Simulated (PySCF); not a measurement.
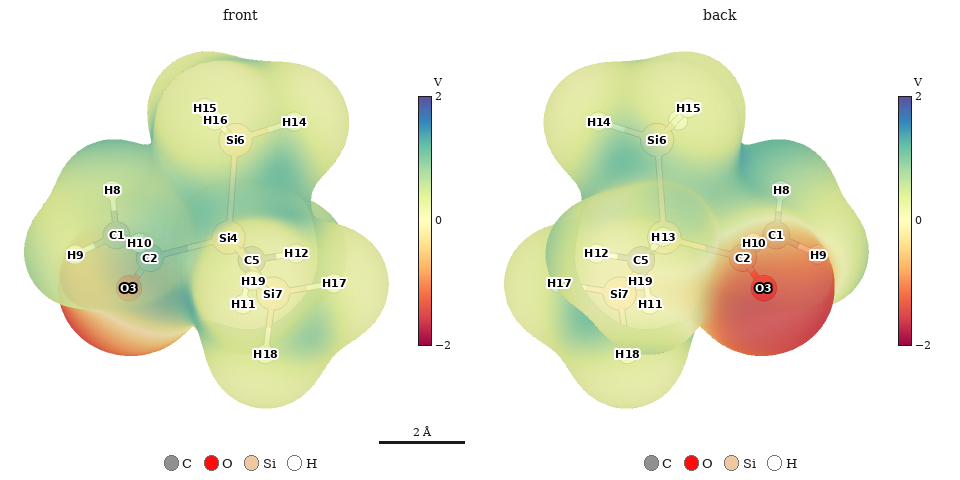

Figure. C3H12OSi3 (SMILES CC(=O)[Si](C)([SiH3])[SiH3]). The molecular electrostatic potential painted on the density surface at 0.002 e/bohr³, seen from the front and from behind; the colour scale runs from red (negative) to blue (positive).

Geometry: GFN2-xTB.

Level of theory: PBE0/pcSseg-1, SCF density, gas phase, non-relativistic (PySCF 2.14.0).

Input file:

```
{"job": {"kind": "nmr", "xc": "PBE0", "basis": "pcSseg-1"}, "charge": 0, "multiplicity": 1}
C      2.292164    -0.265325    -0.919576
C      1.512559    -0.410366     0.363741
O      2.028326    -0.803170     1.385965
Si    -0.372730     0.031147     0.309180
C     -0.908214     0.083661     2.143210
Si    -0.602191     2.151428    -0.643622
Si    -1.394165    -1.780696    -0.757146
H      2.372110     0.794439    -1.155789
H      3.289551    -0.689201    -0.822821
H      1.757456    -0.751141    -1.732511
H     -0.672185    -0.850990     2.645065
H     -1.977816     0.253850     2.239553
H     -0.396505     0.875898     2.684124
H     -2.008810     2.558486    -0.692424
H      0.116172     3.219546     0.059871
H     -0.114054     2.178615    -2.027417
H     -2.845515    -1.592444    -0.838468
H     -1.171726    -3.076226    -0.110266
H     -0.914230    -1.918261    -2.138128
```

Run with:

```sh
OMP_NUM_THREADS=1 python probes_run.py task.json out
```

Question: Which sites attract a positive test charge, and which a negative one?

Answer: A positive charge is drawn to the negative regions and a negative charge to the positive ones. The most negative region (about −1.6 V) lies over O3, the most positive (about +1.3 V) over Si6 and Si7. O3 is a likely acceptor of a hydrogen bond.

Question: How polar is the molecule by this calculation?

Answer: Its dipole moment is 1.76 D.

The PBE0/pcSseg-1 NMR shielding run behind this (19 atoms in its input) took 44 s (wall time) on one thread of Arm Neoverse V1, with a peak memory of 0.89 GiB. The host was shared, so the time is rough.
